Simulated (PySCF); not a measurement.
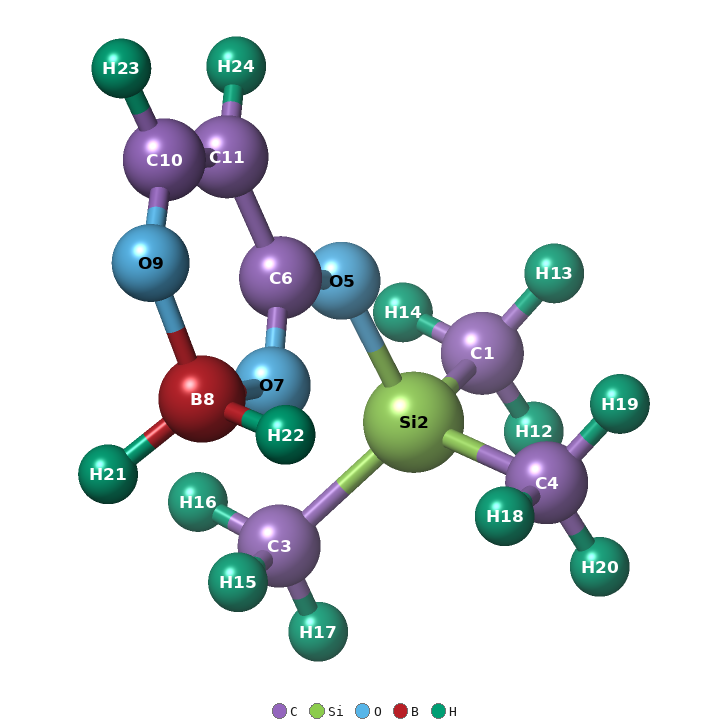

The geometry was computed by an optimisation with PBE0-D3(BJ)/def2-SVP. No frequency run is at hand to confirm it as a minimum. Properties computed with B3LYP/pcJ-1 indirect spin-spin coupling, non-relativistic, gas phase (PySCF 2.14.0). Isotopes: 11B, 13C, 1H, 17O, 29Si.

Give the spin–spin coupling constants of these pairs, with the number of bonds between them: Si2/C4, Si2/C3, B8/O9, Si2/H18, Si2/H19, Si2/H17, Si2/H20, B8/C11.

| pair | bonds apart | J (Hz) |
| --- | --- | --- |
| Si2, C4 | 1 | −58.2 |
| Si2, C3 | 1 | −58.2 |
| B8, O9 | 1 | 9.4 |
| Si2, H18 | 2 | 8.5 |
| Si2, H19 | 2 | 7.7 |
| Si2, H17 | 2 | 0.5 |
| Si2, H20 | 2 | 0.7 |
| B8, C11 | 3 | 4.0 |

Cost: the B3LYP/pcJ-1 indirect spin-spin coupling run behind this (24 atoms in its input) took 11 min on one thread of Arm Neoverse N1, with a peak memory of 2.7 GiB. The host was shared with other jobs, which can slow a run.
